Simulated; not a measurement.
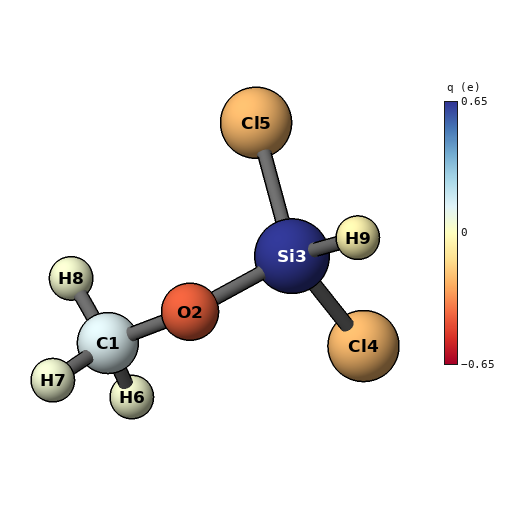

Atoms are coloured by their Mulliken charges. Computed geometry: PBE-D4/def2-SVP optimisation. No frequency run is at hand to confirm it as a minimum. Properties computed with RKS PBE-D4/def2-SVP.

Give the Mulliken charges atom by atom.

```tsv
atom	value (e)
C1	0.12
O2	−0.41
Si3	0.64
Cl4	−0.22
Cl5	−0.22
H6	0.04
H7	0.05
H8	0.04
H9	−0.04
```

Mulliken values depend strongly on the basis set and can even reverse the polarity of a bond.

A run of the calculation behind this (9 atoms in its input) took 8 s of wall time on 4 threads of Arm Neoverse V1. The host was shared, so the time is rough. The program was a development build.
